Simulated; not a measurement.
# Collinear magnetic orders of 1 ML Ni on Pt(001), 2 substrate layers

Aim: find out whether 1 ML Ni on Pt(001), 2 substrate layers carries moments, and which collinear order costs least.

Program: an electronic-structure code. Level of theory: PBE; plane-wave spin-polarised DFT, collinear, PAW, self-consistent single point; PAW set soft_1. Results are calculated unless marked as measured.

**1. Set-up**

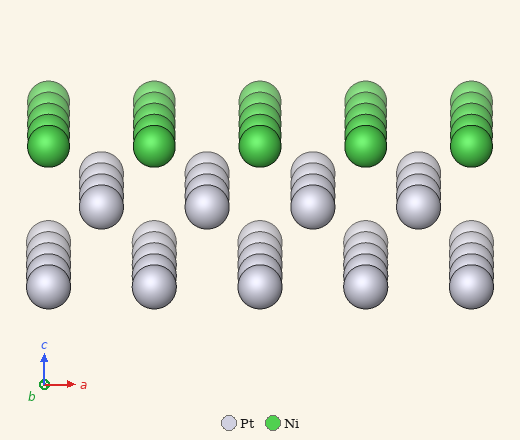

Start, viewed nearly edge on; platinum light grey, nickel green. 4×4×1 cells are drawn. Some periodic images of atoms are drawn too.

The cell holds 3 atoms: 2 Pt and 1 Ni. Its edges and angles: a = 2.773 Å, b = 2.773 Å, c = 17.708 Å, α = 90.0°, β = 90.0°, γ = 90.0°. pseudomorphic film on the measured substrate lattice, hard-sphere layer spacings, unrelaxed, 14 A of vacuum. Vacuum lies along c.

**2. Start 1: ferro +**

A self-consistent run from these starting moments shows which magnetic state they lead to.

All moments start parallel, the simplest order.

input.yaml

```yaml
crystal:
  lattice:
    - [2.773131, 0.0, 0.0]
    - [0.0, 2.773131, 0.0]
    - [0.0, 0.0, 17.708389]
  atoms:
    - { symbol: Pt, position: [0.0, 0.0, 0.395293] }
    - { symbol: Pt, position: [0.5, 0.5, 0.506026] }
    - { symbol: Ni, position: [0.0, 0.0, 0.604707], spin: 1.0 }
magnetization:
  spin_polarized: true
kpoints:
  mp_grid: { grid: [16, 16, 1] }
hamiltonian:
  xc: pbe
  pseudopotentials: { kind: paw, paw: { folder: soft_1 } }
scf:
  occupations: { method: fermi_dirac, width: 0.1 }
  lower_state_search: "off"
checkpoint:
  write: ground.run
  compress: false
  write_wavefunctions: false
  write_every: 100000
```

Launch:

```sh
$ dft run input.yaml --threads 4 --pin off --max-ram 8192MiB --backend cpu --events-out ev --progress --plain --runs-dir out
```

Numbers of over 12 decimals in the logs are rounded to 6 here.

What it wrote:

```text
Engine: dft, aarch64-unknown-linux-gnu
Pseudopotentials: kind: paw
Pseudopotential: Pt, paw, valence charge 18, recommended cutoff 420 eV (normal), soft_1/Pt.paw
Pseudopotential: Ni, paw, valence charge 18, recommended cutoff 420 eV (normal), soft_1/Ni.paw
Functional definition: PBE
  parameter kappa = 0.804
  parameter beta = 0.066725
  exchange = pbe_x(kappa = kappa, mu = beta*pi^2/3)
  correlation = pbe_c(beta = beta)
Crystal: 3 atoms, lattice volume = 136.182 Å³
Basis set: ecut = 420 eV, 2687 PW (Γ)
Bands: 33, of which v1, the nominal top of the filled ones, is band 27 counted from 1 (26 counted from 0)
Symmetry: 8 space group operations
Space group: P4mm (ITA 99), of the structure as read, at distance tolerance 5.1e-5 Å
Magnetic group: BNS 99.163 (UNI 823), of the structure as read, at distance tolerance 5.1e-5 Å
k-points: 45 of 256
Non-local potential: Pt, projectors of the file, l = 0: 3, l = 1: 2, l = 2: 2, l = 3: 1
Non-local potential: Ni, projectors of the file, l = 0: 3, l = 1: 2, l = 2: 3, l = 3: 1
PAW form: soft (Blöchl's): semilocal exchange-correlation on the pseudo side does not see the compensation charge
PAW one-centre angular grid: Pt, 590 points (default); XC on 64 Gauss nodes
PAW one-centre angular grid: Ni, 590 points (default); XC on 64 Gauss nodes
Initial density: superposition of atomic densities (neutral atoms: chi_scale 0, normalization atom)
Starting moments: Σ|m| = 1 μB on 1 of 3 sites
Initial wavefunctions: pseudopotential atomic-orbital guess
Functional: x = pbe(κ = 0.804, μ = 0.219515), c = pbe(β = 0.066725)
SCF iter   1: F=—  HF=-30892.052926 eV  |F-HF|=—  |Δ(HF+E_count)|=         —  Δρ=1.12e-1 (↑4.88e-2 ↓1.12e-1)  dr2=6.54e1  dr2_m=1.69e0  M=0.053 μB ∫|m|=0.103 μB  β_m=0.30  ethr=3.10e-3  ⟨swp⟩=8.1  Hψ=13760  notcnv=0
preconditioner: auto → LDOS  [metal: Δε(μ)=0.002 eV  Ē_g=7.232 eV  σ=0.100 eV  W_gap=0.01  n_scr=24 (ndim 8)  ℏωp=17.4 eV  f_vac=0.597  D(μ)=3.58/eV (n_scr^D=12)]
spin=Collinear: LDOS preconditioning applied to the charge; magnetization (m = ρ↑ − ρ↓) channel mixes plain (no charge-response kernel on spin).
SCF iter   2: F=—  HF=-30888.569696 eV  |F-HF|=—  |Δ(HF+E_count)|=    3.48e0  Δρ=9.51e-2 (↑4.87e-2 ↓9.51e-2)  dr2=2.63e1  dr2_m=7.13e-1  M=1.348 μB ∫|m|=1.383 μB  β_m=1.00  ethr=3.10e-3  ⟨swp⟩=3.3  Hψ=7675  notcnv=0  defer=9
SCF iter   3: F=—  HF=-30887.737158 eV  |F-HF|=—  |Δ(HF+E_count)|=   8.33e-1  Δρ=7.86e-2 (↑1.63e-2 ↓7.86e-2)  dr2=1.80e1  dr2_m=2.04e0  M=0.363 μB ∫|m|=0.441 μB  β_m=0.30  ethr=3.10e-3  ⟨swp⟩=2.5  Hψ=6693  notcnv=0  defer=8
SCF iter   4: F=—  HF=-30887.650123 eV  |F-HF|=—  |Δ(HF+E_count)|=   8.70e-2  Δρ=6.78e-2 (↑2.47e-2 ↓6.78e-2)  dr2=2.17e1  dr2_m=6.62e-1  M=1.649 μB ∫|m|=1.698 μB  β_m=1.00  ethr=3.10e-3  ⟨swp⟩=2.2  Hψ=4742  notcnv=0  defer=25
SCF iter   5: F=—  HF=-30887.127550 eV  |F-HF|=—  |Δ(HF+E_count)|=   5.23e-1  Δρ=2.50e-2 (↑2.50e-2 ↓5.28e-3)  dr2=1.73e0  dr2_m=2.38e-1  M=1.406 μB ∫|m|=1.476 μB  β_m=0.30  ethr=3.10e-3  ⟨swp⟩=2.0  Hψ=3985  notcnv=0  defer=19
SCF iter   6: F=—  HF=-30887.231889 eV  |F-HF|=—  |Δ(HF+E_count)|=   1.04e-1  Δρ=1.90e-2 (↑1.90e-2 ↓4.65e-3)  dr2=7.65e-1  dr2_m=1.60e-1  M=1.369 μB ∫|m|=1.451 μB  β_m=0.30  ethr=3.10e-3  ⟨swp⟩=1.0  Hψ=3011  notcnv=0  defer=19
SCF iter   7: F=—  HF=-30887.282138 eV  |F-HF|=—  |Δ(HF+E_count)|=   5.02e-2  Δρ=1.83e-2 (↑1.25e-2 ↓1.83e-2)  dr2=8.98e-2  dr2_m=2.96e-1  M=1.192 μB ∫|m|=1.286 μB  β_m=0.30  ethr=1.42e-3  ⟨swp⟩=1.9  Hψ=3315  notcnv=0  defer=19
SCF iter   8: F=—  HF=-30887.311069 eV  |F-HF|=—  |Δ(HF+E_count)|=   2.89e-2  Δρ=1.04e-2 (↑8.73e-3 ↓1.04e-2)  dr2=5.99e-3  dr2_m=1.14e-1  M=1.230 μB ∫|m|=1.326 μB  β_m=1.00  ethr=1.66e-4  ⟨swp⟩=1.8  Hψ=4149  notcnv=0  defer=19
SCF iter   9: F=—  HF=-30887.341830 eV  |F-HF|=—  |Δ(HF+E_count)|=   3.08e-2  Δρ=2.71e-3 (↑9.95e-4 ↓2.71e-3)  dr2=3.03e-2  dr2_m=2.00e-3  M=1.273 μB ∫|m|=1.381 μB  β_m=1.00  ethr=1.11e-5  ⟨swp⟩=2.2  Hψ=5748  notcnv=0  defer=19
SCF iter  10: F=—  HF=-30887.342019 eV  |F-HF|=—  |Δ(HF+E_count)|=   1.89e-4  Δρ=1.54e-3 (↑9.44e-4 ↓1.54e-3)  dr2=1.01e-3  dr2_m=1.90e-3  M=1.256 μB ∫|m|=1.370 μB  β_m=0.30  ethr=1.11e-5  ⟨swp⟩=1.1  Hψ=3005  notcnv=0  defer=19
[...]
Mixer restart at iter 14: flushing history
spin-set hold released at iteration 14 (site moments contracting): the magnetisation degrees of freedom join the quasi-Newton model from the next iteration; the mixer history was flushed
SCF iter  15: F=—  HF=-30887.343476 eV  |F-HF|=—  |Δ(HF+E_count)|=   9.24e-5  Δρ=5.91e-4 (↑2.80e-4 ↓5.91e-4)  dr2=2.94e-4  dr2_m=2.36e-4  M=1.266 μB ∫|m|=1.382 μB  β_m=0.65  ethr=3.78e-7  ⟨swp⟩=1.4  Hψ=3118  notcnv=0  defer=19
SCF iter  16: F=—  HF=-30887.343595 eV  |F-HF|=—  |Δ(HF+E_count)|=   1.19e-4  Δρ=3.20e-4 (↑6.53e-5 ↓3.20e-4)  dr2=3.71e-4  dr2_m=2.75e-5  M=1.268 μB ∫|m|=1.385 μB  β_m=0.82  ethr=3.78e-7  ⟨swp⟩=2.0  Hψ=3611  notcnv=0  defer=19
SCF iter  17: F=—  HF=-30887.343633 eV  |F-HF|=—  |Δ(HF+E_count)|=   3.76e-5  Δρ=1.96e-4 (↑4.89e-5 ↓1.96e-4)  dr2=3.30e-5  dr2_m=1.20e-5  M=1.274 μB ∫|m|=1.391 μB  β_m=0.71  ethr=3.78e-7  ⟨swp⟩=1.6  Hψ=3136  notcnv=0  defer=19
SCF iter  18: F=—  HF=-30887.343632 eV  |F-HF|=—  |Δ(HF+E_count)|=   1.09e-6  Δρ=7.97e-5 (↑7.97e-5 ↓7.23e-5)  dr2=1.37e-5  dr2_m=1.86e-6  M=1.274 μB ∫|m|=1.391 μB  β_m=0.70  ethr=6.11e-8  ⟨swp⟩=2.2  Hψ=5230  notcnv=0  defer=19
SCF iter  19: F=—  HF=-30887.343632 eV  |F-HF|=—  |Δ(HF+E_count)|=   6.46e-7  Δρ=7.76e-5 (↑2.51e-5 ↓7.76e-5)  dr2=6.65e-6  dr2_m=2.42e-6  M=1.275 μB ∫|m|=1.393 μB  β_m=0.85  ethr=2.53e-8  ⟨swp⟩=2.4  Hψ=4985  notcnv=0  defer=19
SCF iter  20: F=—  HF=-30887.343633 eV  |F-HF|=—  |Δ(HF+E_count)|=   1.10e-6  Δρ=5.98e-5 (↑2.15e-5 ↓5.98e-5)  dr2=3.24e-6  dr2_m=1.35e-6  M=1.276 μB ∫|m|=1.394 μB  β_m=0.69  ethr=1.23e-8  ⟨swp⟩=2.1  Hψ=4253  notcnv=0  defer=19
SCF iter  21: F=—  HF=-30887.343633 eV  |F-HF|=—  |Δ(HF+E_count)|=   1.04e-7  Δρ=1.39e-5 (↑9.49e-6 ↓1.39e-5)  dr2=1.22e-7  dr2_m=1.06e-7  M=1.276 μB ∫|m|=1.394 μB  β_m=0.85  ethr=6.00e-9  ⟨swp⟩=1.9  Hψ=3604  notcnv=0  defer=19
SCF iter  22: F=—  HF=-30887.343634 eV  |F-HF|=—  |Δ(HF+E_count)|=   4.32e-8  Δρ=8.70e-6 (↑3.32e-6 ↓8.70e-6)  dr2=2.57e-7  dr2_m=2.93e-8  M=1.277 μB ∫|m|=1.395 μB  β_m=0.72  ethr=1.85e-10  ⟨swp⟩=3.0  Hψ=7279  notcnv=0
SCF iter  23: F=-30887.343633 eV  HF=-30887.343634 eV  |F-HF|=3.99e-8  |Δ(HF+E_count)|=   1.59e-9  Δρ=3.72e-6 (↑1.55e-6 ↓3.72e-6)  dr2=4.12e-8  dr2_m=2.94e-9  M=1.277 μB ∫|m|=1.395 μB  ethr=1.85e-10  ⟨swp⟩=1.0  Hψ=7537  notcnv=0
SCF 1 converged in 23 iterations: F = -30887.343633 eV  dr2 = 4.12e-8
  greatest PAW one-centre occupation: 1.001 electrons in one spin orbital (limit 2), on the Ni atom at site 2 (counted from 0), in its partial waves of l = 1
SCF converged after 23 iterations
Magnetization: 1.2767 μB (27.6384 up, 26.3616 down)
Absolute magnetization: 1.3951 μB (∫|ρ↑−ρ↓|, with the PAW one-centre terms)
Spin contamination: 0.0622 ħ² per cell (⟨S²⟩ above its minimum at these occupations)
Per-site moments (μB) at R_I (Å): [(0.158315, 1.1439165375), (0.271155, 1.083456), (0.883659, 1.083456)]
Free energy (F): -30887.343633 eV
Harris-Foulkes:  -30887.343634 eV  (|F-HF|=3.99e-8)
Internal energy: -30887.170856 eV  (E = F + TS)
E sigma→0 (E₀):  -30887.257245 eV
Entropy (-TS):   -0.172778 eV (-57.593 meV/atom)
Fermi energy:    3.053078 eV
--- Per-component energies (eV) ---
  E_band       = -1519.431441
  E_kinetic    = 1527.541642
  E_local      = -55153.917819  (includes V_loc(G=0)·N_el)
  E_nonlocal   = 294.151844
  E_hartree    = 26868.064806
  E_xc         = -572.916005
  E_vxc        = -681.982878  (∫ρ·V_xc dr)
  E_paw        = -20628.485634  (= ΣΔE_a)
  E_vpaw       = -1241.369487  (= ΣTr[D̂ρ^β])
  E_aug_tail   = 0.003099  (compensation charges beyond the density's cutoff)
  E_ewald      = 16778.387213
  E_smearing   = -0.172778  (= −TS)
  E_closure    = -0.000000  (closes the sum)
  Σ components = -30887.343633   (vs F -30887.343633, Δ=0.00e0)
```

Run time: 14 s. Hardware: 4 threads of Arm Neoverse V2, shared host; peak memory 0.56 GiB; 55 s of CPU time.

In the SCF lines HF is the Harris–Foulkes energy and dr2 the Hartree energy of the density residual, in eV; the loop may stop once dr2 is under the threshold and the program's other checks hold. Hψ counts applications of the Hamiltonian.

Site moment by atom:

| atom | site moment (μB) |
| --- | --- |
| Pt1 | 0.158 |
| Pt2 | 0.271 |
| Ni3 | 0.884 |

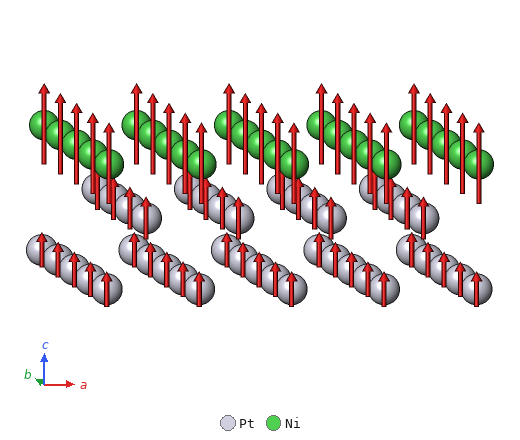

Site moment as arrows, the longest 0.884 μB. Up and down stand for the sign. Arrows give size and sign along the axis of quantisation, drawn up and down the page. Each arrow also spans its atom, so small moments look longer than they are. 4×4×1 cells are drawn. Some periodic images of atoms are drawn too.

The run ends ferromagnetic, with moments up to 0.884 μB.

**3. Order 2, typed as antiferro q=(1/2,1/2,0) +−**

Wavevectors q are in fractions of the reciprocal vectors of the first cell as typed.

Now an order with opposed moments, at the same cutoff and smearing.

This order needs a doubled cell of 6 atoms.

input.yaml, the sections that differ from step 2:

```yaml
crystal:
  lattice:
    - [5.546262, 0.0, 0.0]
    - [2.773131, 2.773131, 0.0]
    - [0.0, 0.0, 17.708389]
  atoms:
    - { symbol: Pt, position: [0.0, 0.0, 0.395293] }
    - { symbol: Pt, position: [0.5, 0.0, 0.395293] }
    - { symbol: Pt, position: [0.0, 0.5, 0.506026] }
    - { symbol: Pt, position: [0.5, 0.5, 0.506026] }
    - { symbol: Ni, position: [0.0, 0.0, 0.604707], spin: 1.0 }
    - { symbol: Ni, position: [0.5, 0.0, 0.604707], spin: -1.0 }
kpoints:
  mp_grid: { grid: [8, 16, 1] }
# magnetization, hamiltonian, scf, checkpoint: as in step 2
```

What it wrote:

```text
[...]
Crystal: 6 atoms, lattice volume = 272.364 Å³
Basis set: ecut = 420 eV, 5363 PW (Γ)
Bands: 66, of which v1, the nominal top of the filled ones, is band 54 counted from 1 (53 counted from 0)
[... 1 set-up line as in the run before ...]
[...]
k-points: 25 of 128
[...]
Starting moments: Σ|m| = 2 μB on 2 of 6 sites
Starting magnetic order: antiferromagnet; a translation exchanges its spin sublattices: spin-degenerate at every k-point
[...]
SCF iter   1: F=—  HF=-61784.125311 eV  |F-HF|=—  |Δ(HF+E_count)|=         —  Δρ=8.64e-2 (↑8.64e-2 ↓8.64e-2)  dr2=1.31e2  dr2_m=3.32e0  M=0.000 μB ∫|m|=0.198 μB  β_m=0.30  ethr=3.10e-3  ⟨swp⟩=8.0  Hψ=7216  notcnv=0  defer=14
[...]
SCF iter  27: F=-61774.578762 eV  HF=-61774.578762 eV  |F-HF|=2.46e-8  |Δ(HF+E_count)|=   1.11e-7  Δρ=8.51e-7 (↑8.51e-7 ↓8.51e-7)  dr2=1.18e-8  dr2_m=3.67e-10  M=0.000 μB ∫|m|=0.602 μB  ethr=5.27e-11  ⟨swp⟩=1.0  Hψ=4883  notcnv=0
SCF 1 converged in 27 iterations: F = -61774.578762 eV  dr2 = 1.18e-8
[...]
SCF converged after 27 iterations
Magnetization: 0.0000 μB (54.0000 up, 54.0000 down)
Absolute magnetization: 0.6071 μB (∫|ρ↑−ρ↓|, with the PAW one-centre terms)
[...]
Per-site moments (μB) at R_I (Å): [(0.015077, 1.1439165375), (-0.015077, 1.1439165375), (-6.000467704306626e-17, 1.083456), (6.489166082581258e-17, 1.083456), (0.242409, 1.083456), (-0.242409, 1.083456)]
Free energy (F): -61774.578762 eV
[...]
Internal energy: -61774.123883 eV  (E = F + TS)
E sigma→0 (E₀):  -61774.351322 eV
Entropy (-TS):   -0.454880 eV (-75.813 meV/atom)
Fermi energy:    3.013687 eV
[...]
```

The job ended after 22 s (4 threads; peak memory 0.95 GiB).

Site moment by atom:

```csv
atom,site moment (μB)
Pt1,0.015
Pt2,-0.015
Pt3,0.000
Pt4,0.000
Ni5,0.242
Ni6,-0.242
```

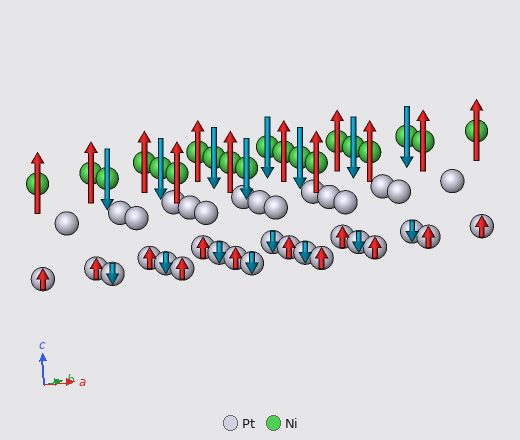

Site moment as arrows, the longest 0.242 μB. Up and down stand for the sign. Arrows give size and sign along the axis of quantisation, drawn up and down the page. Each arrow also spans its atom, so small moments look longer than they are. The two directions have two colours. 2×3×1 cells are drawn. Some periodic images of atoms are drawn too.

The run ends antiferromagnetic, with moments up to 0.242 μB, 18.1 meV an atom above the first run in free energy.

**4. Start 3: antiferro q=(0,1/2,0) +−**

The density is converged from the given moments; the state reached depends on that start.

The cell is doubled to 6 atoms to hold this order.

This run holds the same structure in another cell (a 5.546 → 2.773 Å, b 3.922 → 5.546 Å, γ 45.0 → 90.0°).

input.yaml, the sections that differ from step 3:

```yaml
crystal:
  lattice:
    - [2.773131, 0.0, 0.0]
    - [0.0, 5.546262, 0.0]
    - [0.0, 0.0, 17.708389]
  atoms:
    - { symbol: Pt, position: [0.0, 0.0, 0.395293] }
    - { symbol: Pt, position: [0.0, 0.5, 0.395293] }
    - { symbol: Pt, position: [0.5, 0.25, 0.506026] }
    - { symbol: Pt, position: [0.5, 0.75, 0.506026] }
    - { symbol: Ni, position: [0.0, 0.0, 0.604707], spin: 1.0 }
    - { symbol: Ni, position: [0.0, 0.5, 0.604707], spin: -1.0 }
kpoints:
  mp_grid: { grid: [16, 8, 1] }
# magnetization, hamiltonian, scf, checkpoint: as in step 3
```

What it wrote:

```text
[...]
Crystal: 6 atoms, lattice volume = 272.364 Å³
Basis set: ecut = 420 eV, 5341 PW (Γ)
Bands: 66, of which v1, the nominal top of the filled ones, is band 54 counted from 1 (53 counted from 0)
Symmetry: 4 space group operations
[...]
k-points: 45 of 128
[...]
Starting moments: Σ|m| = 2 μB on 2 of 6 sites
[...]
Per-site moments (μB) at R_I (Å): [(-0.061098, 1.1439165375), (0.061098, 1.1439165375), (-2.5737801687384424e-17, 1.083456), (4.079294957545072e-17, 1.083456), (0.583742, 1.083456), (-0.583742, 1.083456)]
Free energy (F): -61774.596409 eV
[...]
Internal energy: -61774.166596 eV  (E = F + TS)
E sigma→0 (E₀):  -61774.381503 eV
Entropy (-TS):   -0.429813 eV (-71.636 meV/atom)
Fermi energy:    3.037771 eV
[...]
[key lines of the parts left out:]
SCF converged after 23 iterations
Magnetization: 0.0000 μB (54.0000 up, 54.0000 down)
```

Elapsed: 28 s, on 4 threads; peak memory 1.2 GiB.

Site moment by atom:

| atom | site moment (μB) |
| --- | --- |
| Pt1 | -0.061 |
| Pt2 | 0.061 |
| Pt3 | 0.000 |
| Pt4 | 0.000 |
| Ni5 | 0.584 |
| Ni6 | -0.584 |

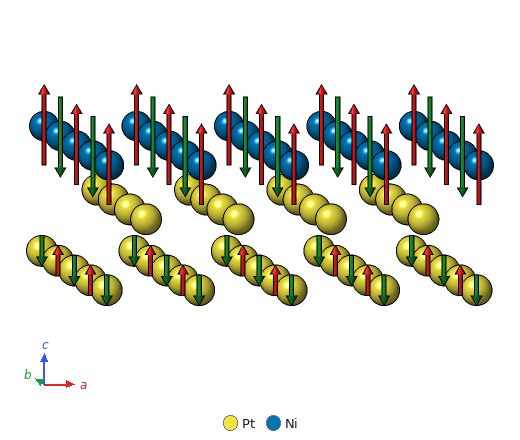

Site moment as arrows, the longest 0.584 μB. Up and down stand for the sign. Arrows give size and sign along the axis of quantisation, drawn up and down the page. Each arrow also spans its atom, so small moments look longer than they are. The two directions have two colours. 4×2×1 cells are drawn. Some periodic images of atoms are drawn too.

The run ends antiferromagnetic, with moments up to 0.584 μB, 15.1 meV an atom above the first run in free energy.

**5. Energies of the orders**

Lowest of the starts tried; no proof of the ground state. Ranking, by row:

```csv
typed order,final state,order kept,energy over the lowest (meV an atom),energy (meV a magnetic atom),largest moment (μB),net moment (μB a cell),atoms
ferro +,ferromagnetic,yes,0,0,0.884,1.277,3
"antiferro q=(0,1/2,0) +-",antiferromagnetic,yes,15.14,45.43,0.584,0,6
"antiferro q=(1/2,1/2,0) +-",antiferromagnetic,yes,18.08,54.25,0.242,0,6
```

**6. Check by the couplings**

Couplings from a run on the lowest state (constrained moments), the nearest shells, then any above a tenth of the largest J:

```csv
pair,distance (Å),mean J (meV),range within the shell (meV)
Ni–Ni,2.77,12.0,0
Ni–Ni,3.92,1.72,0
Ni–Ni,5.55,0.234,0
Ni–Ni,6.20,-0.218,0
Ni–Ni,7.84,0.0952,0
```

With E = −Σ J e·e over ordered pairs, summed pair by pair out to 8.32 Å, the orders cost (meV a magnetic atom):

| typed order | self-consistent | from the couplings |
| --- | --- | --- |
| ferro + | 0.0 | 0.0 |
| antiferro q=(0,1/2,0) +- | 45.4 | 59.1 |
| antiferro q=(1/2,1/2,0) +- | 54.3 | 90.7 |

**7. Summary of results**

| Property | Result |
| --- | --- |
| lowest state found | ferromagnetic (typed ferro +) |
| largest site moment in that state | 0.884 μB |
| net moment a cell in that state | 1.28 μB |
| next state | antiferromagnetic, 45.4 meV a magnetic atom higher |

Of the runs that finished, the ferromagnetic state from the start «ferro +» lies lowest, with moments up to 0.884 μB, 45 meV a magnetic atom below the next, an antiferromagnetic state. The couplings rank the orders as the self-consistent runs do; the largest miss is 36.5 meV, on an order at 54.3 meV. These are free energies at a smearing of 0.1 eV; extrapolated to zero width the step to the next state is 66.5 meV a magnetic atom.

To bear in mind: Only free energies at a smearing of 0.1 eV are compared; with states at the Fermi level the differences shift at zero width. Only 3 distinct end states were reached, which is no proof of the ground state: further patterns and wavevectors are not in the ranking. The program's own search for lower states was off in the run that this rests on.

[Logs and program files are shortened in this print: banners, set-up blocks, solver, clock and traceback lines can be left out without a mark of their own.]

[Logs are printed without paths, hosts, clocks, repeated set-up lines and the standing remarks that a program may print on its own settings, such as how far it seeks lower states.]

[Hosts, paths, dates, database ids (printed as entryN), source tags and the programs' standing remarks are cut or masked in the printed files.]

[Where a cell is said to come from a database of computed structures, the database is the Materials Project.]
